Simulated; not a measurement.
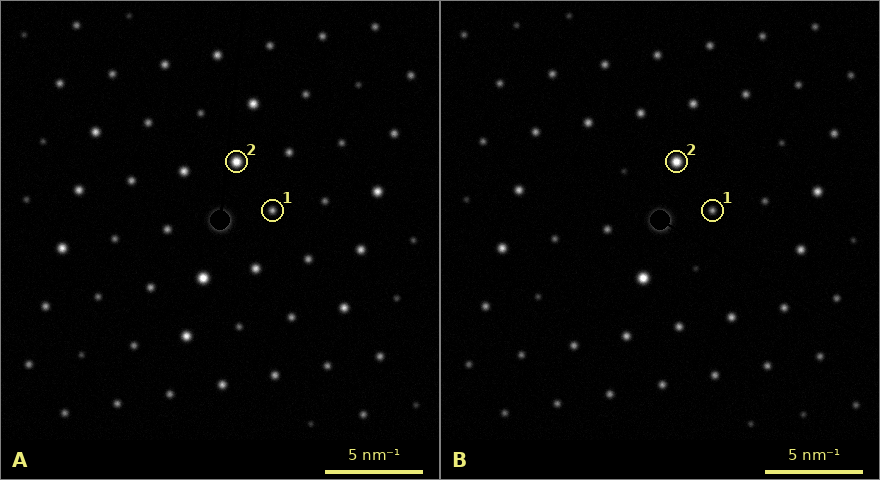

Kinematic electron diffraction patterns (300 kV, B = 0.5 Å², same scale) along [101] of the run's own cell, for the start and the end of one relaxation of SrAl2Re2 with the program, DFT, PAW plane waves, r2scan. k mesh 8×8×5. The start is a generated model structure, and the relaxation ends in the nearest stationary point of its symmetry, not necessarily the ground state. Spot 1 is 0 -1 0 and spot 2 is 1 0 -1 in both.

Start structure:

```
CELL_PARAMETERS angstrom
2.08810 3.61669 0.00000
-2.08810 3.61669 0.00000
0.00000 0.00000 6.81583
ATOMIC_POSITIONS crystal
Re 0.33330 0.33340 0.27192
Re 0.66670 0.66660 0.72808
Al 0.33330 0.33340 0.63870
Al 0.66670 0.66660 0.36130
Sr 0.00000 0.00000 0.00000
```

Which pattern belongs to the start structure, and which to the relaxed one?

Answer. B is the start: its cell gives d(1) = 3.617 Å, d(2) = 3.195 Å and an angle of 63.8°. The spot positions hardly differ, so the intensities decide: those computed from the start structure match B, and A is the relaxed structure.

Name reflections whose intensity changes strongly on relaxation.

Answer. 1 2 -1 comes into sight; 1 1 -1 goes from 0.28 to 30 % of the strongest spot; 2 1 -2 goes from 14 to 3.1 % of the strongest spot; 2 0 -2 goes from 16 to 47 % of the strongest spot.

Summarise the relaxation behind the change.

Answer. The cell was held fixed; with the mean shift removed, the atoms moved by up to 0.83 Å relative to the cell; the space group stayed P-3m1 (No. 164); the free energy fell by 440 meV an atom.

Time and hardware: the run behind this (5 atoms in its input) needed 2.3 min of wall time on 2 threads of Arm Neoverse V2, with a peak memory of 0.71 GiB. The command was `dft run input.yaml --threads 2 --pin off --max-ram 2560MiB --backend cpu --events-out ev --progress --plain --runs-dir out`. The host was shared with other jobs. The program was a development build.
